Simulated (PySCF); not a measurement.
```xyz
17

C    -1.9805   -1.5384   -0.0309
O    -0.7667   -1.1096    0.5640
P     0.0054    0.0870   -0.1495
O     0.0291    0.0568   -1.6105
O    -0.6870    1.3849    0.4749
C    -0.5905    2.6068   -0.2359
O     1.4012    0.0263    0.5672
Si    2.5651   -1.1301    0.5326
H    -1.9098   -1.4729   -1.1183
H    -2.1356   -2.5728    0.2747
H    -2.8114   -0.9222    0.3171
H    -0.4887    2.4118   -1.3048
H    -1.5057    3.1660   -0.0410
H     0.2721    3.1767    0.1137
H     2.9396   -1.4321   -0.8481
H     3.5871   -0.3981    1.2741
H     2.0694   -2.3280    1.2106
```

Geometry: GFN2-xTB.

The calculation used PBE0/pcSseg-1, SCF density, gas phase, non-relativistic in PySCF 2.14.0.

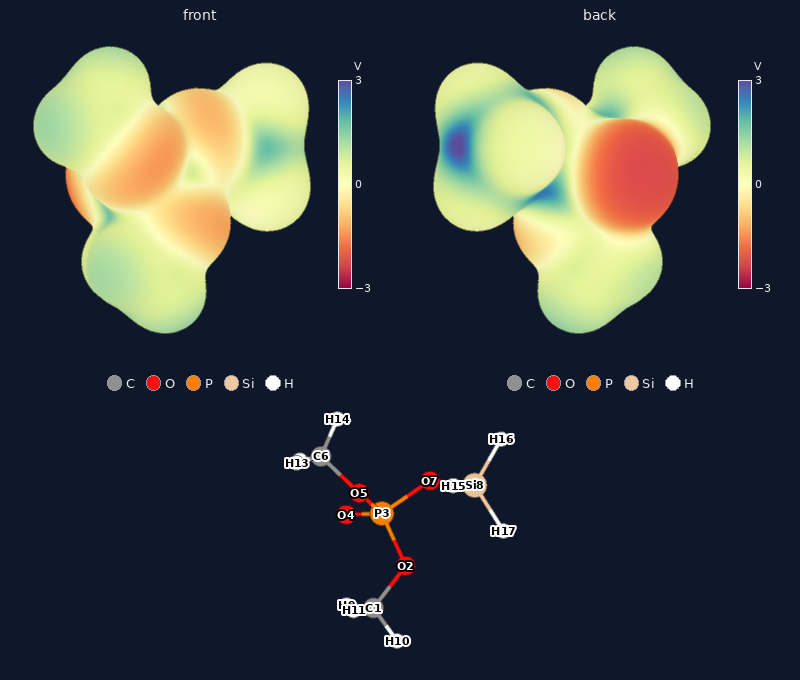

C$_{2}$H$_{9}$O$_{4}$PSi. The electrostatic potential painted on the density surface at 0.004 e/bohr³, seen from the front and from behind; the colour scale runs from red (negative) to blue (positive). The bare structure is drawn below in the same view.

Where is the surface potential most negative and most positive?

Answer. The most negative region (about −2.2 V) lies over O4, the most positive (about +2.6 V) over Si8. O4 is a likely acceptor of a hydrogen bond.

The PBE0/pcSseg-1 NMR shielding run behind this (17 atoms in its input) needed 32 s (wall time) on one thread of Arm Neoverse V2, with a peak memory of 0.86 GiB. The host was shared, so the time is rough.
